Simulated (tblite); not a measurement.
C5H13BN2Si: geometry relaxation

System: C5H13BN2Si, SMILES CN[SiH2][C@H](C#N)B(C)C.
Method: GFN2-xTB geometry optimisation, gas phase (tblite 0.8.0).

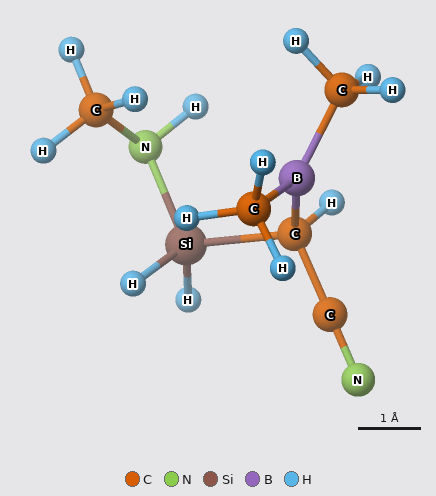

The input geometry (ball-and-stick view, seen at a tilt).

**The input**
```
{"job": {"xc": "GFN2-xTB", "basis": "xTB", "kind": "relax"}, "charge": 0, "multiplicity": 1}
C      2.390900     0.299000     1.047200
N      2.310000    -0.523700    -0.161900
Si     1.229600     0.220300    -1.365000
C     -0.502100    -0.501500    -1.255700
C     -1.333800     0.007800    -2.329500
N     -1.994500     0.417600    -3.200500
B     -1.174100    -0.172800     0.163300
C     -1.524600     1.331300     0.576700
C     -1.488200    -1.353300     1.196500
H      1.378400     0.403600     1.527300
H      3.063500    -0.175300     1.780100
H      2.787000     1.303100     0.805300
H      1.893200    -1.447800     0.125600
H      1.752700    -0.059900    -2.713600
H      1.169700     1.692700    -1.192200
H     -0.413000    -1.606700    -1.357400
H     -0.607300     1.944800     0.594700
H     -2.243200     1.748300    -0.164000
H     -1.997900     1.353400     1.585000
H     -0.934700    -1.168600     2.146300
H     -1.189000    -2.324900     0.783500
H     -2.583300    -1.367900     1.407400
```

The first line tells a small driver script what to run in tblite; the rest is the geometry in Å.

Hardware: 1 CPU thread, shared host.

Command:
```bash
OMP_NUM_THREADS=1 python <driver script> task.json out
```

**What the program printed**
```
step      E/eV     max force
  0    -710.00635    2.714
  1    -710.06764    7.092
  2    -710.26286    1.423
  3    -710.30553    0.557
  4    -710.33380    0.411
  5    -710.35428    0.377
  6    -710.36994    0.310
  7    -710.38541    0.270
  8    -710.39939    0.348
  9    -710.40987    0.337
 10    -710.41608    0.193
 11    -710.42059    0.168
 12    -710.42517    0.189
 13    -710.43065    0.212
 14    -710.43631    0.185
 15    -710.44133    0.173
 16    -710.44606    0.148
 17    -710.45116    0.185
 18    -710.45621    0.163
 19    -710.46007    0.117
 20    -710.46268    0.100
 21    -710.46502    0.136
 22    -710.46781    0.140
 23    -710.47079    0.112
 24    -710.47333    0.117
 25    -710.47522    0.121
 26    -710.47675    0.103
 27    -710.47814    0.100
 28    -710.47939    0.093
 29    -710.48059    0.082
 30    -710.48203    0.098
 31    -710.48372    0.096
 32    -710.48584    0.136
 33    -710.48808    0.131
 34    -710.49028    0.107
 35    -710.49234    0.120
 36    -710.49452    0.119
 37    -710.49747    0.134
 38    -710.50157    0.176
 39    -710.50626    0.154
 40    -710.50982    0.117
 41    -710.51200    0.103
 42    -710.51334    0.339
 43    -710.51576    0.138
 44    -710.51809    0.129
 45    -710.52038    0.119
 46    -710.52137    0.093
 47    -710.52299    0.110
 48    -710.52469    0.100
 49    -710.52631    0.087
 50    -710.52726    0.095
 51    -710.52792    0.055
 52    -710.52858    0.049
 53    -710.52923    0.048
 54    -710.52985    0.052
 55    -710.53053    0.058
 56    -710.53127    0.078
 57    -710.53219    0.080
 58    -710.53316    0.089
 59    -710.53401    0.085
 60    -710.53467    0.056
 61    -710.53520    0.060
 62    -710.53564    0.061
 63    -710.53604    0.049
 64    -710.53638    0.085
 65    -710.53669    0.101
 66    -710.53699    0.051
 67    -710.53727    0.034
 68    -710.53727    0.034
 69    -710.53738    0.026
 70    -710.53768    0.033
 71    -710.53776    0.074
 72    -710.53790    0.053
 73    -710.53808    0.032
 74    -710.53853    0.045
 75    -710.53870    0.040
 76    -710.53901    0.045
 77    -710.53922    0.043
 78    -710.53944    0.041
 79    -710.53965    0.033
 80    -710.53988    0.036
 81    -710.54012    0.038
 82    -710.54036    0.037
 83    -710.54062    0.043
 84    -710.54089    0.038
 85    -710.54117    0.041
 86    -710.54147    0.041
 87    -710.54180    0.050
 88    -710.54218    0.052
 89    -710.54262    0.048
 90    -710.54310    0.053
 91    -710.54359    0.051
 92    -710.54402    0.054
 93    -710.54437    0.044
 94    -710.54467    0.042
 95    -710.54497    0.048
 96    -710.54531    0.041
 97    -710.54571    0.049
 98    -710.54612    0.057
 99    -710.54656    0.061
100    -710.54704    0.060
101    -710.54759    0.055
102    -710.54816    0.058
103    -710.54869    0.054
104    -710.54915    0.052
105    -710.54950    0.055
106    -710.54967    0.064
107    -710.55005    0.034
108    -710.55029    0.029
109    -710.55051    0.026
110    -710.55064    0.026
111    -710.55076    0.028
112    -710.55086    0.028
113    -710.55096    0.025
114    -710.55105    0.024
115    -710.55115    0.023
116    -710.55126    0.026
117    -710.55138    0.023
118    -710.55149    0.021
119    -710.55156    0.017
120    -710.55162    0.019
121    -710.55169    0.020
122    -710.55176    0.027
123    -710.55183    0.025
124    -710.55189    0.022
125    -710.55194    0.020
126    -710.55199    0.014
127    -710.55203    0.012
128    -710.55206    0.012
129    -710.55209    0.013
130    -710.55212    0.015
131    -710.55216    0.017
132    -710.55220    0.013
133    -710.55223    0.010
134    -710.55226    0.013
135    -710.55230    0.033
136    -710.55233    0.085
137    -710.55239    0.018
138    -710.55245    0.028
139    -710.55248    0.027
140    -710.55252    0.013
141    -710.55256    0.012
142    -710.55260    0.020
143    -710.55263    0.015
144    -710.55265    0.013
145    -710.55268    0.015
146    -710.55271    0.021
147    -710.55274    0.017
148    -710.55276    0.009
149    -710.55278    0.011
150    -710.55280    0.013
151    -710.55281    0.013
152    -710.55282    0.006
153    -710.55282    0.006
154    -710.55283    0.010
155    -710.55284    0.014
156    -710.55286    0.012
157    -710.55287    0.007
158    -710.55288    0.007
159    -710.55289    0.010
160    -710.55291    0.013
161    -710.55293    0.010
162    -710.55294    0.008
163    -710.55295    0.010
164    -710.55296    0.011
165    -710.55297    0.013
166    -710.55299    0.012
167    -710.55300    0.009
168    -710.55301    0.010
169    -710.55302    0.013
170    -710.55304    0.014
171    -710.55306    0.016
172    -710.55308    0.011
173    -710.55309    0.009
174    -710.55311    0.009
175    -710.55312    0.008
176    -710.55314    0.006
177    -710.55315    0.006
178    -710.55315    0.007
179    -710.55317    0.011
180    -710.55318    0.015
181    -710.55321    0.013
182    -710.55323    0.011
183    -710.55325    0.009
184    -710.55327    0.011
185    -710.55329    0.014
186    -710.55331    0.010
187    -710.55333    0.008
188    -710.55335    0.008
189    -710.55337    0.009
190    -710.55339    0.010
191    -710.55341    0.010
192    -710.55343    0.011
193    -710.55345    0.010
194    -710.55347    0.011
195    -710.55349    0.012
196    -710.55351    0.009
197    -710.55352    0.009
198    -710.55354    0.006
199    -710.55355    0.006
200    -710.55356    0.018
201    -710.55357    0.027
202    -710.55358    0.012
203    -710.55360    0.014
204    -710.55361    0.012
205    -710.55363    0.009
206    -710.55364    0.012
207    -710.55366    0.018
208    -710.55368    0.019
209    -710.55369    0.010
210    -710.55370    0.012
211    -710.55371    0.011
212    -710.55373    0.008
213    -710.55374    0.007
214    -710.55375    0.009
215    -710.55377    0.010
216    -710.55379    0.012
217    -710.55381    0.011
218    -710.55383    0.010
219    -710.55386    0.010
220    -710.55388    0.010
221    -710.55390    0.013
222    -710.55392    0.013
223    -710.55395    0.009
224    -710.55397    0.012
225    -710.55399    0.012
226    -710.55401    0.010
227    -710.55403    0.010
228    -710.55405    0.013
229    -710.55408    0.014
230    -710.55411    0.009
231    -710.55412    0.007
232    -710.55413    0.006
233    -710.55413    0.007
234    -710.55414    0.007
235    -710.55415    0.006
236    -710.55415    0.006
237    -710.55416    0.004
238    -710.55416    0.005
239    -710.55417    0.007
240    -710.55417    0.006
241    -710.55417    0.004
```

**Trajectory as extended XYZ (Å, eV, eV/Å), 5 of the 12 frames kept, from step=0 to step=241**
```
22
Properties=species:S:1:pos:R:3:forces:R:3 step=0 energy=-710.00635
C     2.3909    0.2990    1.0472   -0.2530  -0.0220   0.5500
N     2.3100   -0.5237   -0.1619   -1.6050  -0.2130   0.0730
Si    1.2296    0.2203   -1.3650    1.3640   0.3670  -0.3490
C    -0.5021   -0.5015   -1.2557   -1.5620  -0.4250   0.1370
C    -1.3338    0.0078   -2.3295   -0.7820   0.5460  -1.3600
N    -1.9945    0.4176   -3.2005    1.4930  -0.9460   2.0590
B    -1.1741   -0.1728    0.1633   -0.1400   0.1670   0.1200
C    -1.5246    1.3313    0.5767   -0.2970  -0.5050   0.0940
C    -1.4882   -1.3533    1.1965    0.1130   0.3900  -0.1970
H     1.3784    0.4036    1.5273    0.8460   0.1150  -0.1930
H     3.0635   -0.1753    1.7801   -0.1720   0.1520  -0.2790
H     2.7870    1.3031    0.8053   -0.2510  -0.6220   0.0640
H     1.8932   -1.4478    0.1256    0.8490   1.0080  -0.3570
H     1.7527   -0.0599   -2.7136    0.0510  -0.0880   0.2320
H     1.1697    1.6927   -1.1922    0.0360  -0.3530   0.0290
H    -0.4130   -1.6067   -1.3574   -0.1220   0.5400  -0.2560
H    -0.6073    1.9448    0.5947   -0.6300  -0.0840  -0.0650
H    -2.2432    1.7483   -0.1640    0.6150  -0.0330   0.5700
H    -1.9979    1.3534    1.5850    0.3350   0.2510  -0.7530
H    -0.9347   -1.1686    2.1463   -0.5910  -0.2880  -0.5620
H    -1.1890   -2.3249    0.7835   -0.2010   0.1280   0.4160
H    -2.5833   -1.3679    1.4074    0.9050  -0.0830   0.0280
22
Properties=species:S:1:pos:R:3:forces:R:3 step=65 energy=-710.53669
C     2.3473    0.2701    1.1590    0.0060   0.0120   0.0060
N     2.1551   -0.4730   -0.0650   -0.0120   0.0100   0.0170
Si    1.1970    0.0223   -1.3979    0.0080  -0.0240   0.0200
C    -0.6938   -0.4406   -1.3003   -0.0120   0.0040  -0.0340
C    -1.3324    0.3095   -2.3304    0.0320  -0.0440   0.0850
N    -1.8488    0.9235   -3.1487   -0.0460   0.0270  -0.0600
B    -1.2430   -0.1479    0.1427    0.0400   0.0160  -0.0320
C    -1.6921    1.3132    0.5214   -0.0110   0.0060   0.0060
C    -1.3090   -1.3080    1.2098    0.0000   0.0020  -0.0040
H     1.6232    0.0008    1.9364    0.0210  -0.0070  -0.0380
H     3.3546    0.0954    1.5434   -0.0210  -0.0180   0.0170
H     2.2444    1.3316    0.9470   -0.0220  -0.0060  -0.0010
H     2.3287   -1.4567    0.0668    0.0150  -0.0160   0.0040
H     1.7257   -0.7036   -2.5540    0.0160   0.0010  -0.0040
H     1.3345    1.4738   -1.4648   -0.0180   0.0140  -0.0070
H    -0.7651   -1.4998   -1.5673   -0.0050   0.0000   0.0080
H    -0.8165    1.9573    0.6153    0.0050  -0.0030  -0.0030
H    -2.3070    1.7623   -0.2572    0.0000   0.0180  -0.0030
H    -2.2381    1.3766    1.4596   -0.0040   0.0140   0.0220
H    -0.9111   -1.0015    2.1758   -0.0030   0.0130   0.0130
H    -0.8082   -2.2291    0.9183    0.0170   0.0030  -0.0180
H    -2.3557   -1.5568    1.3895   -0.0070  -0.0220   0.0050
22
Properties=species:S:1:pos:R:3:forces:R:3 step=131 energy=-710.55216
C     2.1999    0.1963    1.1702   -0.0020  -0.0030   0.0020
N     2.1712   -0.4639   -0.1148   -0.0020   0.0010  -0.0100
Si    1.1908    0.0221   -1.4359   -0.0050  -0.0010  -0.0160
C    -0.6976   -0.4395   -1.2936    0.0010   0.0000   0.0000
C    -1.3815    0.2740   -2.3191    0.0070  -0.0030  -0.0070
N    -1.9411    0.8510   -3.1370    0.0000  -0.0030   0.0050
B    -1.1899   -0.1033    0.1604   -0.0020  -0.0070   0.0050
C    -1.6106    1.3689    0.5280   -0.0020   0.0050  -0.0010
C    -1.2197   -1.2570    1.2372   -0.0040  -0.0110   0.0070
H     1.4245   -0.1722    1.8485   -0.0010  -0.0040   0.0090
H     3.1734    0.0520    1.6409    0.0110  -0.0030   0.0020
H     2.0432    1.2616    1.0200    0.0000   0.0100   0.0030
H     2.4443   -1.4316   -0.0428    0.0040   0.0050  -0.0030
H     1.7199   -0.7039   -2.5904    0.0020  -0.0030   0.0060
H     1.3017    1.4772   -1.5093    0.0040   0.0030  -0.0020
H    -0.7750   -1.5071   -1.5229   -0.0020   0.0010   0.0030
H    -0.7161    1.9869    0.6230    0.0040   0.0020   0.0050
H    -2.2103    1.8351   -0.2520   -0.0050   0.0050  -0.0070
H    -2.1535    1.4513    1.4669   -0.0030   0.0030   0.0050
H    -1.0732   -0.9017    2.2558   -0.0050  -0.0050  -0.0040
H    -0.5032   -2.0554    1.0473   -0.0030   0.0070   0.0000
H    -2.2076   -1.7216    1.2187    0.0020   0.0020   0.0000
22
Properties=species:S:1:pos:R:3:forces:R:3 step=175 energy=-710.55312
C     2.2111    0.1853    1.1662   -0.0010   0.0010   0.0010
N     2.1863   -0.4528   -0.1298    0.0020   0.0010  -0.0010
Si    1.1916    0.0292   -1.4412    0.0070   0.0020  -0.0030
C    -0.6924   -0.4407   -1.2819   -0.0020  -0.0010   0.0040
C    -1.3819    0.2556   -2.3155   -0.0010   0.0010  -0.0060
N    -1.9461    0.8169   -3.1409    0.0000   0.0020   0.0040
B    -1.1947   -0.0965    0.1674   -0.0020   0.0040   0.0070
C    -1.6090    1.3788    0.5324    0.0000   0.0010  -0.0010
C    -1.2467   -1.2507    1.2429    0.0010  -0.0010   0.0010
H     1.4628   -0.2258    1.8512   -0.0010  -0.0030  -0.0020
H     3.1977    0.0714    1.6187    0.0010   0.0000  -0.0030
H     2.0098    1.2463    1.0386    0.0020   0.0010   0.0030
H     2.4998   -1.4094   -0.0818   -0.0020   0.0000   0.0010
H     1.7149   -0.7007   -2.5961   -0.0010   0.0060   0.0040
H     1.2977    1.4851   -1.5200   -0.0030  -0.0060   0.0000
H    -0.7639   -1.5113   -1.4995   -0.0030  -0.0040  -0.0010
H    -0.7092    1.9815    0.6691   -0.0030  -0.0010  -0.0030
H    -2.1742    1.8624   -0.2630    0.0060   0.0010  -0.0010
H    -2.1835    1.4591    1.4530    0.0000   0.0000  -0.0060
H    -1.1427   -0.8964    2.2667    0.0020  -0.0010  -0.0010
H    -0.5121   -2.0375    1.0768    0.0000  -0.0020   0.0010
H    -2.2257   -1.7304    1.1858   -0.0010  -0.0010   0.0020
22
Properties=species:S:1:pos:R:3:forces:R:3 step=241 energy=-710.55417
C     2.2263    0.1383    1.1643    0.0020   0.0010   0.0000
N     2.2037   -0.4406   -0.1588   -0.0020  -0.0010   0.0000
Si    1.1812    0.0652   -1.4391   -0.0010  -0.0010  -0.0020
C    -0.6884   -0.4574   -1.2715   -0.0010  -0.0010  -0.0010
C    -1.3913    0.2025   -2.3201    0.0000   0.0010   0.0000
N    -1.9649    0.7360   -3.1575   -0.0010  -0.0010   0.0020
B    -1.2013   -0.0903    0.1679   -0.0010   0.0030  -0.0010
C    -1.6167    1.3909    0.5072   -0.0020   0.0030   0.0000
C    -1.2563   -1.2192    1.2698    0.0010   0.0000  -0.0010
H     1.5211   -0.3467    1.8466    0.0010  -0.0010  -0.0030
H     3.2295    0.0610    1.5874    0.0020  -0.0010   0.0020
H     1.9623    1.1906    1.0923    0.0000   0.0020   0.0000
H     2.5596   -1.3833   -0.1611   -0.0010  -0.0010   0.0000
H     1.7065   -0.6078   -2.6267    0.0000   0.0000   0.0020
H     1.2479    1.5250   -1.4697    0.0000   0.0000   0.0010
H    -0.7325   -1.5335   -1.4683    0.0010  -0.0010   0.0000
H    -0.7299    1.9439    0.8231   -0.0010  -0.0010   0.0000
H    -2.0243    1.9277   -0.3473    0.0000   0.0000  -0.0010
H    -2.3303    1.4634    1.3255   -0.0010   0.0000   0.0010
H    -1.1289   -0.8419    2.2827    0.0000   0.0010   0.0010
H    -0.5389   -2.0231    1.1114    0.0020  -0.0020   0.0010
H    -2.2449   -1.6815    1.2412    0.0000  -0.0010  -0.0020
```

**Key numbers**

```json
{"quantity": "outcome", "value": "converged"}
{"quantity": "total energy", "value": "−710.5542 eV"}
{"quantity": "wall time", "value": "2.2 s"}
{"quantity": "peak memory", "value": "0.21 GiB"}
```

Hardware used: one thread of Arm Neoverse V1. The machine was shared with other jobs.
